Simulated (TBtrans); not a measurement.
# Eigenchannels: C₆ chain between two Ta chains

The transmission of a C₆ chain between two Ta chains is taken apart here into eigenchannels, independent ways through the junction (PBE in SIESTA and TBtrans, DZP basis). They are numbered by size at each energy, so that one number can stand for different waves at different energies. Spin–orbit coupling is left out. Both spins are treated alike.

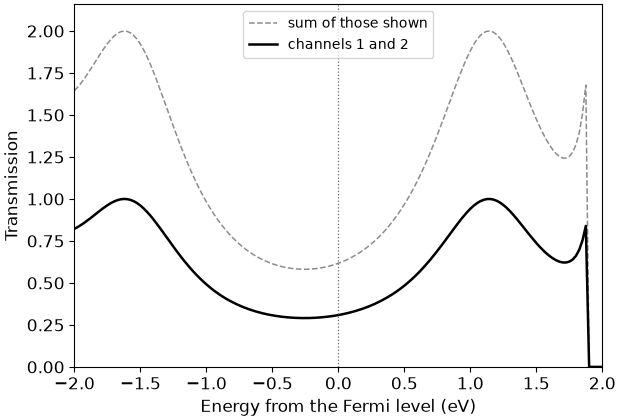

At the Fermi level channel 1, channel 2 and channel 3 pass 0.31, 0.31 and 0.00 of an electron wave for each spin. In this window channel 2 passes more than a tenth only up to 1.88 eV. The leads are straight, evenly spaced chains, which a free chain of such atoms needn't be.

Unless a measurement is named, the values are calculated.

The run (TBtrans, transmission, PBE, Ta2C, 18 atoms, k-mesh 1×1×2, basis DZP, transverse mesh 1×1) took 3 s on 4 MPI ranks of Arm Neoverse V1, shared host. The earlier runs whose files it reads are not counted.
